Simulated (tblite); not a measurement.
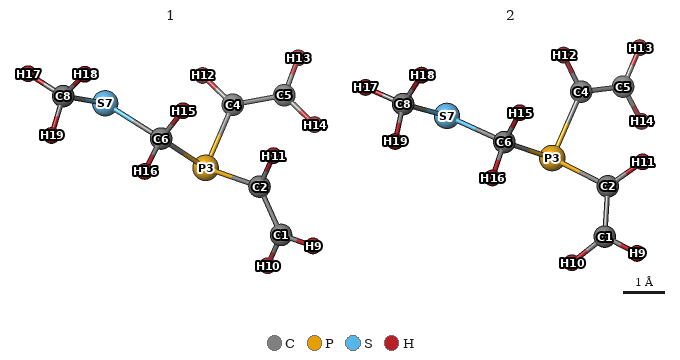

Two geometries of C6H11PS, drawn at one scale. One is the start of a relaxation, the other its converged end. Style: ball-and-stick. Shown at a tilt.

Computed with GFN2-xTB geometry optimisation, gas phase in tblite. 

**Which one is relaxed?**

Structure 1 is the relaxed one. The largest moves after the best rigid fit, 1.20 Å, are those of H10 and H12. By element the largest moves are H 1.20 Å, C 0.53 Å, S 0.33 Å, P 0.30 Å. Near-neighbour distances that change, for instance: P3–C6 1.822 → 1.870 Å, C2–P3 1.864 → 1.827 Å, P3–C4 1.845 → 1.820 Å, C4–H12 1.099 → 1.084 Å. Among the angles between lasting bonds that change: P3–C4–H12 120.9° → 113.9°, P3–C6–S7 104.0° → 110.2°, C4–P3–C6 101.9° → 96.7°. Groups turn about C2–P3 by about 45°, P3–C4 by about 40°. The energy falls by 0.190 eV in 197 geometry steps. The run took 1.6 s on 1 thread of Arm Neoverse V1, with other jobs on the host.
